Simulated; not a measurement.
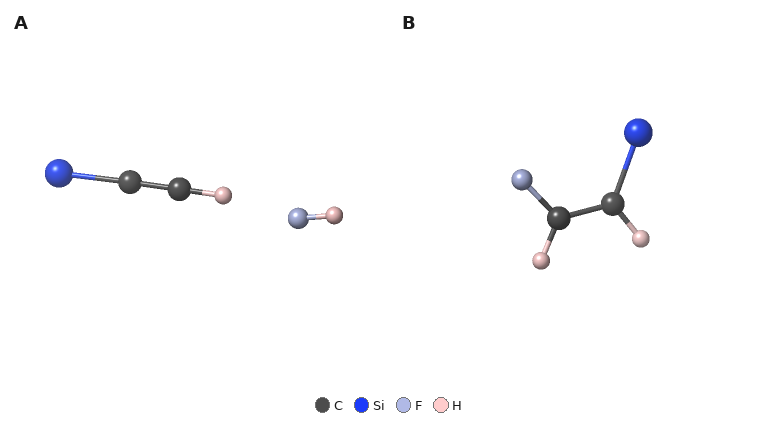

2 stationary structures of one formula. Charge +1, singlet. Geometries: PBE0-D4/def2-TZVP. Electronic energies: RHF-CCSD(T) (frozen core)/def2-TZVPP, without zero-point energy. No frequency run is at hand to confirm each as a minimum.

> Rank them by energy, lowest first.

B is lowest (Cs); A lies 0.560 eV above it.

Give E(B) − E(A) in eV at these levels too: r2SCAN-D4/def2-TZVPP; RHF-CCSD(T) (frozen core)/def2-TZVPP; PBE-D4/def2-TZVPP; ωB97M-V/def2-TZVPP; B3LYP-D4/def2-TZVPP; PBE0-D4/def2-TZVPP; PBE0-D4/def2-TZVP.

```
                               level  E(B) − E(A) (eV)
                r2SCAN-D4/def2-TZVPP            −0.913
RHF-CCSD(T) (frozen core)/def2-TZVPP            −0.560
                   PBE-D4/def2-TZVPP            −0.903
                  ωB97M-V/def2-TZVPP            −0.814
                 B3LYP-D4/def2-TZVPP            −0.741
                  PBE0-D4/def2-TZVPP            −0.977
                   PBE0-D4/def2-TZVP            −1.016
```

Run times: 14 timed runs behind this (inputs of 6 atoms) needed 1.2 to 24 s of wall time each (median 2.8 s), on 2 threads of Arm Neoverse V2. The hosts were shared, and the program was a development build.
